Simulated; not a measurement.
# Hf2H: one candidate of a structure search, part 2 of 2

The task: take a trial cell of Hf2H to zero force and stress.

DFT PBE, scalar-relativistic, plane waves, PAW.

### Step 4. Relaxation on the finer mesh

The end of the coarse run is made exact in the group found at a tolerance of 0.06 Å and reduced to its primitive cell.

File input.yaml:

```yaml
crystal:
  lattice:
    - [3.0497079299, 0.0, 0.0]
    - [-1.5248539649, 2.6411245414, 0.0]
    - [0.0, 0.0, 6.7345926838]
  atoms:
    - { symbol: Hf, position: [0.0, 0.0, 0.7705121725] }
    - { symbol: Hf, position: [0.0, 0.0, 0.2294878275] }
    - { symbol: H, position: [0.0, 0.0, 0.5] }
basis:
  ecutwfc: 420
kpoints:
  mp_grid: { grid: [18, 18, 8] }
hamiltonian:
  xc: pbe
scf:
  occupations: { method: gaussian, width: 0.1 }
output:
  forces: true
  stress: true
  eigenvalues: true
  write_density: true
  write_potential: true
  elf: true
  volumetric_format: npy
relax:
  adjacent_minimum: "off"
  f_tol: 0.01
  max_steps: 80
  cell: { stress_tol: 0.05 }
```

Command:

```
$ dft run input.yaml --threads 1 --pin off --max-ram 2560MiB --backend cpu --events-out ev --progress --plain --runs-dir out
```

What it wrote:

```text
Warning: RAYON_NUM_THREADS=1 ignored (pool sized by the plan → 1); use --threads N
Engine: dft, x86_64-unknown-linux-gnu
Pseudopotentials: kind: paw
Pseudopotential: Hf, paw, valence charge 26, recommended cutoff 420 eV (normal), Hf.paw
Pseudopotential: H, paw, valence charge 1, recommended cutoff 420 eV (normal), H.paw
Functional definition: PBE
  parameter kappa = 0.804
  parameter beta = 0.06672455060314922
  exchange = pbe_x(kappa = kappa, mu = beta*pi^2/3)
  correlation = pbe_c(beta = beta)
Crystal: 3 atoms, lattice volume = 54.245 Å³
Basis set: ecut = 420 eV, 1055 PW (Γ), exchange–correlation on 48×48×96 points (8 copies of the dense FFT grid, shifted against one another)
Bands: 32, of which v1, the nominal top of the filled ones, is band 27 counted from 1 (26 counted from 0)
Symmetry: 24 space group operations
Space group: P6/mmm (ITA 191), of the structure as read, at distance tolerance 3.8e-5 Å
k-points: 185 of 2592
Non-local potential: Hf, projectors of the file, l = 0: 3, l = 1: 2, l = 2: 2, l = 3: 3
Non-local potential: H, projectors of the file, l = 0: 2, l = 1: 1
PAW form: soft (Blöchl's): semilocal exchange-correlation on the pseudo side does not see the compensation charge
PAW one-centre angular grid: Hf, 590 points (default); XC on 64 Gauss nodes
PAW one-centre angular grid: H, 110 points (default); XC on 64 Gauss nodes
Initial density: superposition of atomic densities (neutral atoms: chi_scale 0, normalization atom), corrected by the library's trained network
Initial wavefunctions: pseudopotential atomic-orbital guess
Functional: x = pbe(κ = 0.804, μ = 0.2195149727645171), c = pbe(β = 0.06672455060314922)
SCF iter   1: F=—  HF=-31457.342342 eV  |F-HF|=—  |Δ(HF+E_count)|=         —  Δρ=7.22e-3  dr2=6.89e-2  ethr=1.77e-3  ⟨swp⟩=4.1  Hψ=18894  notcnv=0
preconditioner: auto → Kerker (q_TF=auto, 2.718 Å⁻¹)  [metal: Δε(μ)=0.021 eV  Ē_g=16.866 eV  σ=0.100 eV  W_gap=0.12  n_scr=22 (ndim 8)  ℏωp=35.3 eV  f_vac=0.000  D(μ)=1.59/eV (n_scr^D=4)]
SCF iter   2: F=—  HF=-31457.335374 eV  |F-HF|=—  |Δ(HF+E_count)|=   6.97e-3  Δρ=4.33e-3  dr2=3.08e-2  ethr=1.30e-4  ⟨swp⟩=1.2  Hψ=7435  notcnv=0  defer=1
SCF iter   3: F=—  HF=-31457.329980 eV  |F-HF|=—  |Δ(HF+E_count)|=   5.39e-3  Δρ=9.03e-4  dr2=9.35e-4  ethr=5.80e-5  ⟨swp⟩=2.0  Hψ=7363  notcnv=0  defer=1
SCF iter   4: F=—  HF=-31457.329960 eV  |F-HF|=—  |Δ(HF+E_count)|=   1.99e-5  Δρ=4.61e-4  dr2=1.54e-4  ethr=1.76e-6  ⟨swp⟩=2.1  Hψ=10231  notcnv=0  defer=20
SCF iter   5: F=—  HF=-31457.329802 eV  |F-HF|=—  |Δ(HF+E_count)|=   1.58e-4  Δρ=2.18e-4  dr2=4.99e-5  ethr=2.90e-7  ⟨swp⟩=2.0  Hψ=10621  notcnv=0  defer=20
SCF iter   6: F=—  HF=-31457.329807 eV  |F-HF|=—  |Δ(HF+E_count)|=   4.57e-6  Δρ=7.75e-5  dr2=5.52e-6  ethr=9.42e-8  ⟨swp⟩=2.1  Hψ=6868  notcnv=0  defer=31
SCF iter   7: F=—  HF=-31457.329807 eV  |F-HF|=—  |Δ(HF+E_count)|=   6.77e-7  Δρ=2.56e-5  dr2=4.87e-7  ethr=1.04e-8  ⟨swp⟩=2.0  Hψ=6562  notcnv=0  defer=35
SCF iter   8: F=-31457.329807 eV  HF=-31457.329807 eV  |F-HF|=4.63e-9  |Δ(HF+E_count)|=   3.56e-8  Δρ=4.88e-6  dr2=1.24e-8  ethr=1.89e-10  ⟨swp⟩=11.9  Hψ=41857  notcnv=0
SCF 1 converged in 8 iterations: F = -31457.329807 eV  dr2 = 1.24e-8
  Residual-converged pass: ⟨swp⟩=1.0  Hψ=6661  notcnv=0  max |occ|·‖R‖ = 7.1e-9 eV (tolerance 1.0e-8 eV)  dr2=1.24e-8  dr2_onsite=2.85e-8  max |Δocc| = 1.1e-10
relax step   1: F+E_penalty+E_count = -31457.32980740 eV  Δ(F+E_penalty+E_count) = +0.000e0 eV  max|allowed force component| = 1.968e-1 eV/Å  Δτ_max = 0.0000 Å  P = +0.378 GPa  Ω = 54.245 Å³  (8 SCF iters, dr2 threshold 1.00e-7 eV, accepted)
Crystal: 3 atoms, lattice volume = 56.652 Å³
Basis set: ecut = 420 eV, 1115 PW (Γ), exchange–correlation on 48×48×96 points (8 copies of the dense FFT grid, shifted against one another)
Initial density: handed on by an earlier stage of this run
Initial wavefunctions: those handed on with the density
iter 1 solved again at ethr=1.17e-4 eV; its pass at ethr=3.10e-3 eV (dr2=6.20e-2 eV) is discarded
SCF iter   1: F=—  HF=-31457.312201 eV  |F-HF|=—  |Δ(HF+E_count)|=         —  Δρ=8.77e-3  dr2=6.24e-2  ethr=1.17e-4  ⟨swp⟩=1.0  Hψ=28824  notcnv=0
preconditioner: auto → Kerker (q_TF=auto, 2.698 Å⁻¹)  [metal: Δε(μ)=0.019 eV  Ē_g=16.910 eV  σ=0.100 eV  W_gap=0.11  n_scr=22 (ndim 8)  ℏωp=34.5 eV  f_vac=0.000  D(μ)=1.74/eV (n_scr^D=10)]
SCF iter   2: F=—  HF=-31457.304889 eV  |F-HF|=—  |Δ(HF+E_count)|=   7.31e-3  Δρ=4.77e-3  dr2=3.35e-2  ethr=1.17e-4  ⟨swp⟩=1.0  Hψ=5920  notcnv=0
SCF iter   3: F=—  HF=-31457.300060 eV  |F-HF|=—  |Δ(HF+E_count)|=   4.83e-3  Δρ=1.25e-3  dr2=3.82e-3  ethr=6.33e-5  ⟨swp⟩=2.8  Hψ=10589  notcnv=0
SCF iter   4: F=—  HF=-31457.298237 eV  |F-HF|=—  |Δ(HF+E_count)|=   1.82e-3  Δρ=1.13e-3  dr2=1.37e-3  ethr=7.20e-6  ⟨swp⟩=2.1  Hψ=10381  notcnv=0
SCF iter   5: F=—  HF=-31457.297968 eV  |F-HF|=—  |Δ(HF+E_count)|=   2.69e-4  Δρ=3.69e-4  dr2=1.20e-4  ethr=2.59e-6  ⟨swp⟩=2.0  Hψ=6674  notcnv=0
SCF iter   6: F=—  HF=-31457.297942 eV  |F-HF|=—  |Δ(HF+E_count)|=   2.61e-5  Δρ=1.13e-4  dr2=8.74e-6  ethr=2.26e-7  ⟨swp⟩=2.0  Hψ=10824  notcnv=0
SCF iter   7: F=—  HF=-31457.297942 eV  |F-HF|=—  |Δ(HF+E_count)|=   5.15e-7  Δρ=3.28e-5  dr2=5.73e-7  ethr=1.65e-8  ⟨swp⟩=2.0  Hψ=9394  notcnv=0
SCF iter   8: F=-31457.297942 eV  HF=-31457.297942 eV  |F-HF|=3.64e-8  |Δ(HF+E_count)|=   1.56e-8  Δρ=7.95e-6  dr2=3.00e-8  ethr=5.66e-10  ⟨swp⟩=10.3  Hψ=51650  notcnv=0
SCF 2 converged in 8 iterations: F = -31457.297942 eV  dr2 = 3.00e-8
  Residual-converged pass: ⟨swp⟩=1.0  Hψ=6666  notcnv=0  max |occ|·‖R‖ = 7.0e-9 eV (tolerance 1.0e-8 eV)  dr2=3.00e-8  dr2_onsite=8.04e-8  max |Δocc| = 7.4e-11
relax step   2: F+E_penalty+E_count = -31457.29794166 eV  Δ(F+E_penalty+E_count) = +3.187e-2 eV  max|allowed force component| = 4.699e-1 eV/Å  Δτ_max = 0.0573 Å  P = -2.040 GPa  Ω = 56.652 Å³  energy of the carried Pulay correction = -1.005e-3 eV  (8 SCF iters, dr2 threshold 3.00e-7 eV, rejected (line search))
Crystal: 3 atoms, lattice volume = 54.772 Å³
Basis set: ecut = 420 eV, 1091 PW (Γ), exchange–correlation on 48×48×96 points (8 copies of the dense FFT grid, shifted against one another)
iter 1 solved again at ethr=5.73e-5 eV; its pass at ethr=3.10e-3 eV (dr2=3.03e-2 eV) is discarded
SCF iter   1: F=—  HF=-31457.340793 eV  |F-HF|=—  |Δ(HF+E_count)|=         —  Δρ=6.61e-3  dr2=3.06e-2  ethr=5.73e-5  ⟨swp⟩=1.0  Hψ=28183  notcnv=0
preconditioner: auto → Kerker (q_TF=auto, 2.713 Å⁻¹)  [metal: Δε(μ)=0.021 eV  Ē_g=16.833 eV  σ=0.100 eV  W_gap=0.12  n_scr=22 (ndim 8)  ℏωp=35.1 eV  f_vac=0.000  D(μ)=1.75/eV (n_scr^D=10)]
SCF iter   2: F=—  HF=-31457.337042 eV  |F-HF|=—  |Δ(HF+E_count)|=   3.75e-3  Δρ=3.53e-3  dr2=1.61e-2  ethr=5.73e-5  ⟨swp⟩=1.0  Hψ=5920  notcnv=0
SCF iter   3: F=—  HF=-31457.334554 eV  |F-HF|=—  |Δ(HF+E_count)|=   2.49e-3  Δρ=8.26e-4  dr2=1.88e-3  ethr=3.04e-5  ⟨swp⟩=3.0  Hψ=10814  notcnv=0
SCF iter   4: F=—  HF=-31457.333802 eV  |F-HF|=—  |Δ(HF+E_count)|=   7.51e-4  Δρ=8.11e-4  dr2=6.55e-4  ethr=3.56e-6  ⟨swp⟩=2.4  Hψ=10726  notcnv=0
SCF iter   5: F=—  HF=-31457.333651 eV  |F-HF|=—  |Δ(HF+E_count)|=   1.51e-4  Δρ=2.72e-4  dr2=6.20e-5  ethr=1.24e-6  ⟨swp⟩=2.9  Hψ=10186  notcnv=0
SCF iter   6: F=—  HF=-31457.333656 eV  |F-HF|=—  |Δ(HF+E_count)|=   4.80e-6  Δρ=7.35e-5  dr2=5.00e-6  ethr=1.17e-7  ⟨swp⟩=2.0  Hψ=10808  notcnv=0
SCF iter   7: F=—  HF=-31457.333654 eV  |F-HF|=—  |Δ(HF+E_count)|=   1.55e-6  Δρ=2.06e-5  dr2=2.17e-7  ethr=9.44e-9  ⟨swp⟩=2.0  Hψ=6708  notcnv=0
SCF iter   8: F=—  HF=-31457.333655 eV  |F-HF|=—  |Δ(HF+E_count)|=   8.61e-8  Δρ=5.83e-6  dr2=1.59e-8  ethr=4.09e-10  ⟨swp⟩=2.0  Hψ=10553  notcnv=0
SCF iter   9: F=—  HF=-31457.333655 eV  |F-HF|=—  |Δ(HF+E_count)|=   5.56e-9  Δρ=1.24e-6  dr2=9.41e-10  ethr=2.99e-11  ⟨swp⟩=2.0  Hψ=10819  notcnv=0
SCF iter  10: F=—  HF=-31457.333655 eV  |F-HF|=—  |Δ(HF+E_count)|=  4.69e-10  Δρ=4.06e-7  dr2=1.46e-10  ethr=1.78e-12  ⟨swp⟩=2.0  Hψ=10824  notcnv=0
SCF iter  11: F=-31457.333655 eV  HF=-31457.333655 eV  |F-HF|=1.46e-11  |Δ(HF+E_count)|=  5.09e-11  Δρ=1.43e-7  dr2=1.67e-11  ethr=1.00e-12  ⟨swp⟩=6.0  Hψ=29215  notcnv=0
SCF 3 converged in 11 iterations: F = -31457.333655 eV  dr2 = 1.67e-11
relax step   3: F+E_penalty+E_count = -31457.33365455 eV  Δ(F+E_penalty+E_count) = -3.847e-3 eV  max|allowed force component| = 1.342e-2 eV/Å  Δτ_max = 0.0135 Å  P = -0.233 GPa  Ω = 54.772 Å³  energy of the carried Pulay correction = -2.237e-4 eV  (11 SCF iters, accepted)
Crystal: 3 atoms, lattice volume = 54.668 Å³
iter 1 solved again at ethr=4.33e-8 eV; its pass at ethr=3.10e-3 eV (dr2=2.29e-5 eV) is discarded
SCF iter   1: F=—  HF=-31457.333877 eV  |F-HF|=—  |Δ(HF+E_count)|=         —  Δρ=2.41e-4  dr2=2.75e-5  ethr=4.33e-8  ⟨swp⟩=2.0  Hψ=27374  notcnv=0
preconditioner: auto → Kerker (q_TF=auto, 2.714 Å⁻¹)  [metal: Δε(μ)=0.002 eV  Ē_g=16.870 eV  σ=0.100 eV  W_gap=0.01  n_scr=22 (ndim 8)  ℏωp=35.2 eV  f_vac=0.000  D(μ)=1.67/eV (n_scr^D=4)]
SCF iter   2: F=—  HF=-31457.333879 eV  |F-HF|=—  |Δ(HF+E_count)|=   1.84e-6  Δρ=1.30e-4  dr2=9.10e-6  ethr=4.33e-8  ⟨swp⟩=2.1  Hψ=6892  notcnv=0
SCF iter   3: F=—  HF=-31457.333877 eV  |F-HF|=—  |Δ(HF+E_count)|=   1.72e-6  Δρ=3.62e-5  dr2=7.83e-7  ethr=1.72e-8  ⟨swp⟩=2.0  Hψ=9294  notcnv=0
SCF iter   4: F=-31457.333876 eV  HF=-31457.333876 eV  |F-HF|=6.58e-8  |Δ(HF+E_count)|=   1.41e-6  Δρ=1.82e-5  dr2=1.58e-7  ethr=5.66e-10  ⟨swp⟩=9.4  Hψ=50457  notcnv=0
SCF 4 converged in 4 iterations: F = -31457.333876 eV  dr2 = 1.58e-7
relax step   4: F+E_penalty+E_count = -31457.33387567 eV  Δ(F+E_penalty+E_count) = -2.211e-4 eV  max|allowed force component| = 6.153e-3 eV/Å  Δτ_max = 0.0001 Å  P = -0.083 GPa  Ω = 54.668 Å³  energy of the carried Pulay correction = -1.800e-4 eV  (4 SCF iters, dr2 threshold 3.00e-7 eV, accepted)
Crystal: 3 atoms, lattice volume = 54.612 Å³
iter 1 solved again at ethr=1.18e-8 eV; its pass at ethr=3.10e-3 eV (dr2=6.23e-6 eV) is discarded
SCF iter   1: F=—  HF=-31457.333912 eV  |F-HF|=—  |Δ(HF+E_count)|=         —  Δρ=1.06e-4  dr2=6.24e-6  ethr=1.18e-8  ⟨swp⟩=2.0  Hψ=27365  notcnv=0
preconditioner: auto → Kerker (q_TF=auto, 2.715 Å⁻¹)  [metal: Δε(μ)=0.003 eV  Ē_g=16.872 eV  σ=0.100 eV  W_gap=0.01  n_scr=22 (ndim 8)  ℏωp=35.2 eV  f_vac=0.000  D(μ)=1.67/eV (n_scr^D=4)]
SCF iter   2: F=—  HF=-31457.333918 eV  |F-HF|=—  |Δ(HF+E_count)|=   6.31e-6  Δρ=5.58e-5  dr2=2.17e-6  ethr=1.18e-8  ⟨swp⟩=2.7  Hψ=9703  notcnv=0
SCF iter   3: F=—  HF=-31457.333918 eV  |F-HF|=—  |Δ(HF+E_count)|=   3.66e-7  Δρ=1.64e-5  dr2=2.28e-7  ethr=4.10e-9  ⟨swp⟩=2.0  Hψ=9273  notcnv=0
SCF iter   4: F=-31457.333918 eV  HF=-31457.333918 eV  |F-HF|=2.11e-8  |Δ(HF+E_count)|=   2.01e-7  Δρ=9.66e-6  dr2=4.65e-8  ethr=8.96e-11  ⟨swp⟩=8.0  Hψ=39128  notcnv=0
SCF 5 converged in 4 iterations: F = -31457.333918 eV  dr2 = 4.65e-8
  Residual-converged pass: ⟨swp⟩=1.0  Hψ=6661  notcnv=0  max |occ|·‖R‖ = 7.1e-9 eV (tolerance 1.0e-8 eV)  dr2=4.65e-8  dr2_onsite=3.48e-9  max |Δocc| = 1.2e-10
relax step   5: F+E_penalty+E_count = -31457.33391760 eV  Δ(F+E_penalty+E_count) = -4.193e-5 eV  max|allowed force component| = 6.581e-4 eV/Å  Δτ_max = 0.0003 Å  P = +0.003 GPa  Ω = 54.612 Å³  energy of the carried Pulay correction = -1.562e-4 eV  (4 SCF iters, dr2 threshold 4.75e-8 eV, accepted)
Basis set: ecut = 420 eV, 1091 PW (Γ), exchange–correlation on 48×48×90 points (8 copies of the dense FFT grid, shifted against one another)
Initial wavefunctions: pseudopotential atomic-orbital guess (no wavefunctions were taken with the density)
iter 1 solved again at ethr=1.27e-8 eV; its pass at ethr=3.10e-3 eV (dr2=6.74e-6 eV) is discarded
SCF iter   1: F=—  HF=-31457.334111 eV  |F-HF|=—  |Δ(HF+E_count)|=         —  Δρ=5.68e-5  dr2=9.52e-8  ethr=1.27e-8  ⟨swp⟩=3.2  Hψ=37364  notcnv=0
preconditioner: auto → Kerker (q_TF=auto, 2.715 Å⁻¹)  [metal: Δε(μ)=0.002 eV  Ē_g=16.873 eV  σ=0.100 eV  W_gap=0.01  n_scr=22 (ndim 8)  ℏωp=35.2 eV  f_vac=0.000  D(μ)=1.67/eV (n_scr^D=4)]
SCF iter   2: F=—  HF=-31457.334089 eV  |F-HF|=—  |Δ(HF+E_count)|=   2.26e-5  Δρ=2.97e-5  dr2=4.99e-8  ethr=1.80e-10  ⟨swp⟩=2.0  Hψ=10838  notcnv=0
SCF iter   3: F=—  HF=-31457.334090 eV  |F-HF|=—  |Δ(HF+E_count)|=   1.59e-6  Δρ=1.44e-5  dr2=1.56e-8  ethr=9.41e-11  ⟨swp⟩=2.3  Hψ=9615  notcnv=0
SCF iter   4: F=—  HF=-31457.334091 eV  |F-HF|=—  |Δ(HF+E_count)|=   4.69e-7  Δρ=1.98e-6  dr2=1.13e-9  ethr=2.94e-11  ⟨swp⟩=2.9  Hψ=10528  notcnv=0
SCF iter   5: F=—  HF=-31457.334091 eV  |F-HF|=—  |Δ(HF+E_count)|=   7.47e-9  Δρ=4.01e-7  dr2=1.25e-10  ethr=2.13e-12  ⟨swp⟩=2.0  Hψ=10815  notcnv=0
SCF iter   6: F=-31457.334091 eV  HF=-31457.334091 eV  |F-HF|=1.09e-11  |Δ(HF+E_count)|=  2.91e-11  Δρ=8.80e-8  dr2=9.05e-12  ethr=1.00e-12  ⟨swp⟩=5.8  Hψ=28721  notcnv=0
SCF 6 converged in 6 iterations: F = -31457.334091 eV  dr2 = 9.05e-12
relax step   6: F+E_penalty+E_count = -31457.33409063 eV  Δ(F+E_penalty+E_count) = -1.730e-4 eV  max|allowed force component| = 7.949e-4 eV/Å  Δτ_max = 0.0000 Å  P = +0.005 GPa  Ω = 54.612 Å³  stress off target by 1.20e-2 GPa  SCF on the basis re-selected at this cell (its energy is not comparable with the rows above)  (6 SCF iters)
basis re-selected at this cell: Δ(F+E_penalty+E_count) = -1.730e-4 eV, ΔP = +0.002 GPa vs the last step (what re-selecting the basis moved, of the pressure what is left beyond the Pulay correction that the steps carried, after the strain that the cell walked since its last selection, with what the two solves' SCF thresholds leave and, on support functions, any second-order correction that the steps lacked; it is no measure of the basis error at this ecutwfc). The dense FFT grid was sized anew with the basis: this SCF ran on 24×24×45 points, the steps before it on 24×24×48, so part of this shift can come from that change (see relax.cell in the input reference). This SCF's stress stands 1.20e-2 GPa from its target on what of the cell is left free (relax.cell.stress_tol is 5.00e-2 GPa) and its largest allowed force component is 7.95e-4 eV/Å (relax.f_tol is 1.00e-2 eV/Å): within both
SCF converged after 6 iterations
Free energy (F): -31457.334091 eV
Harris-Foulkes:  -31457.334091 eV  (|F-HF|=1.09e-11)
Internal energy: -31457.325747 eV  (E = F + TS)
E sigma→0 (E₀):  -31457.329919 eV
Entropy (-TS):   -0.008344 eV (-2.781 meV/atom)
Fermi energy:    15.831176 eV
--- Per-component energies (eV) ---
  E_band       = -129.734676
  E_kinetic    = 862.530946
  E_local      = -11557.459645  (includes V_loc(G=0)·N_el)
  E_nonlocal   = -2487.005395
  E_hartree    = 5376.052675
  E_xc         = -608.593251
  E_vxc        = -543.191358  (∫ρ·V_xc dr)
  E_paw        = -13856.083391  (= ΣΔE_a)
  E_vpaw       = 2843.286664  (= ΣTr[D̂ρ^β])
  E_aug_tail   = -0.001343  (compensation charges beyond the density's cutoff)
  E_ewald      = -9186.766343
  E_smearing   = -0.008344  (= −TS)
  E_closure    = 0.000000  (closes the sum)
  Σ components = -31457.334091   (vs F -31457.334091, Δ=0.00e0)
--- Forces (eV/Å), atoms counted from 1 ---
  atom   1  Hf    -0.00000000    -0.00000000     0.00079490
  atom   2  Hf     0.00000000     0.00000000    -0.00079490
  atom   3  H      0.00000000     0.00000000     0.00000000
  max |Σ_I F_I| component: 1.08e-19 eV/Å
--- Stress (GPa, compression-positive) ---
        0.011986       0.000000       0.000000
        0.000000       0.011986       0.000000
        0.000000       0.000000      -0.010040
  P = ⅓ Tr σ = 0.0046 GPa (0.046 kbar)
--- Band table (eV; the first three rows and the last of 185) ---
  k-point 0: bands = ["-46.1096", "-46.0940", "-15.0945", "-14.7324", "-14.3318", "-14.3318", "-14.3082", "-14.3082", "3.9099", "3.9109", "3.9126", "3.9445", "3.9445", "3.9509", "3.9509", "3.9594", "3.9756", "3.9756", "3.9948", "3.9948", "4.0237", "4.0239", "8.3634", "11.6469", "11.7335", "14.7167", "17.4773", "17.4773", "17.8221", "17.8221", "19.7671", "19.7671"]
  k-point 1: bands = ["-46.1093", "-46.0943", "-15.0836", "-14.7441", "-14.3313", "-14.3313", "-14.3086", "-14.3086", "3.9109", "3.9115", "3.9125", "3.9446", "3.9446", "3.9508", "3.9508", "3.9571", "3.9761", "3.9761", "3.9943", "3.9943", "4.0237", "4.0239", "8.4407", "11.2914", "11.9889", "14.7234", "17.4865", "17.4865", "17.8117", "17.8117", "19.8098", "19.8098"]
  k-point 2: bands = ["-46.1084", "-46.0951", "-15.0536", "-14.7760", "-14.3301", "-14.3301", "-14.3099", "-14.3099", "3.9110", "3.9124", "3.9162", "3.9450", "3.9450", "3.9504", "3.9504", "3.9510", "3.9774", "3.9774", "3.9929", "3.9929", "4.0238", "4.0239", "8.6602", "10.8190", "12.1926", "14.7279", "17.5116", "17.5116", "17.7837", "17.7837", "19.9307", "19.9307"]
  k-point 184: bands = ["-46.0367", "-46.0266", "-14.9078", "-14.9078", "-14.8848", "-14.8848", "-14.8487", "-14.7091", "3.9327", "3.9334", "3.9481", "3.9481", "3.9585", "3.9585", "3.9589", "3.9589", "3.9632", "3.9632", "3.9637", "3.9683", "3.9959", "3.9961", "11.9886", "15.0299", "15.0299", "15.5461", "15.5461", "16.5832", "16.9343", "16.9343", "17.5624", "17.5624"]
--- Relaxed structure (5 steps of the walk, 4 accepted, 1 SCFs on fresh bases) ---
  F+E_penalty+E_count = -31457.33409063 eV   max|allowed force component| = 7.949e-4 eV/Å   (the final SCF, on the basis selected at the relaxed cell)
  cell:  # Å, volume = 54.6120 Å³
    - [3.0624210506764338, -2.898797120441315e-11, 1.0343987513268107e-34]
    - [-1.531210525313113, 2.6521344269845173, -6.929157750684587e-36]
    - [3.854649146346819e-34, 1.1421182655842428e-34, 6.724002070214848]
  atoms:
    - { symbol: Hf, position: [2.161164398080357e-35, 1.0127893097085557e-36, 0.7684797063418446] }
    - { symbol: Hf, position: [2.1981671079377584e-35, 1.012789309712609e-36, 0.2315202936581557] }
    - { symbol: H, position: [-4.359331506018118e-35, -2.0255786194211766e-36, 0.5000000000000001] }
```

Run time: 3.4 min. Hardware: 1 thread of Intel Xeon at 2.50GHz (Skylake/Cascade Lake), shared host; peak memory 0.56 GiB.

Step by step:

| step | energy from step 1 (eV/cell) | largest force component (eV/Å) | pressure (GPa) | volume (Å³) |
| --- | --- | --- | --- | --- |
| 1 | 0.0000 | 0.1968 | 0.38 | 54.24 |
| 2 | 0.0319 | 0.4699 | -2.04 | 56.65 |
| 3 | -0.0038 | 0.0134 | -0.23 | 54.77 |
| 4 | -0.0041 | 0.0062 | -0.08 | 54.67 |
| 5 | -0.0041 | 0.0007 | 0.00 | 54.61 |
| 6 | -0.0043 | 0.0008 | 0.00 | 54.61 |

Step 1 is the start. Step 6 repeats the geometry before it on a plane-wave basis chosen anew for that cell, so its energy need not be comparable with the rows above. Step 2 was tried and not accepted.

|  | before | after | change |
| --- | --- | --- | --- |
| a (Å) | 3.050 | 3.062 | +0.4 % |
| b (Å) | 3.050 | 3.062 | +0.4 % |
| c (Å) | 6.735 | 6.724 | -0.2 % |
| volume (Å³/atom) | 18.08 | 18.20 | +0.7 % |
| shortest distance (Å) | 1.822 | 1.805 | -0.9 % |
| space group (0.01 Å) | P6/mmm | P6/mmm | same |

Forces and stress were held to the start's 24 operations: a distortion of lower symmetry was not tested.

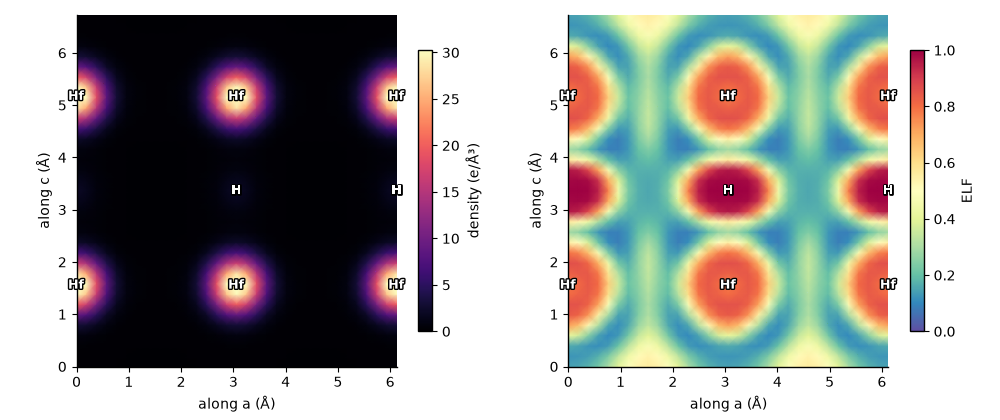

Density (left) and ELF (right) in a lattice plane of the grid's cell (edges 3.06 and 6.72 Å, at 0.000 of the third edge), which holds Hf and H. Only atoms in the plane are labelled; the density scale stops at 30.25 e/Å³. Both are smooth fields of the valence electrons: close to the nuclei they are not physical.

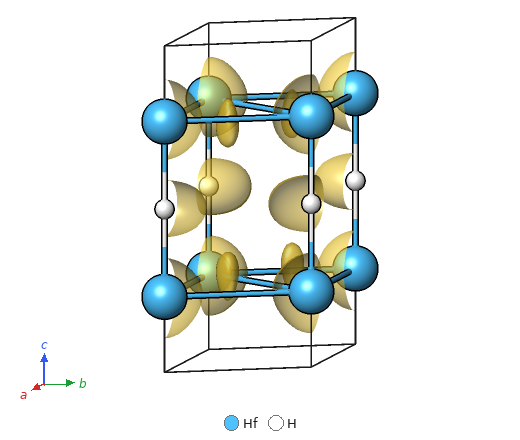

Surface of ELF = 0.59, drawn in one cell.

The highest ELF values outside the cores: 1.00 at H; 0.65 between the atoms, 1.7 Å from Hf.

### Step 5. Summary of results

The summary covers parts 1 to 2. Changes of volume or cell count from the first structure of part 1.

| quantity | value |
| --- | --- |
| symmetry at the end (tolerance 0.05 Å) | space group P6/mmm (No. 191) |
| conventional cell | a = 3.062 Å, b = 3.062 Å, c = 6.724 Å, α = 90.00°, β = 90.00°, γ = 120.00° |
| volume | 18.20 Å³/atom |
| energy over the elements (uncorrected; H, N, O, F and Cl as molecules) | +0.42 eV/atom |
| gap on the mesh | none (metal) |

**Reading.** The space group P6/mmm (No. 191) is kept, and the volume per atom grows by 85.9 % from the first guess. With a positive formation energy it can't be a ground state. No finished test with a distortion of lower symmetry is shown, so the end may be a saddle point. Spin-orbit coupling is left out for Hf. Where forces pass 15 eV/Å atoms stand far too close, the PAW spheres overlap strongly and those numbers are rough.
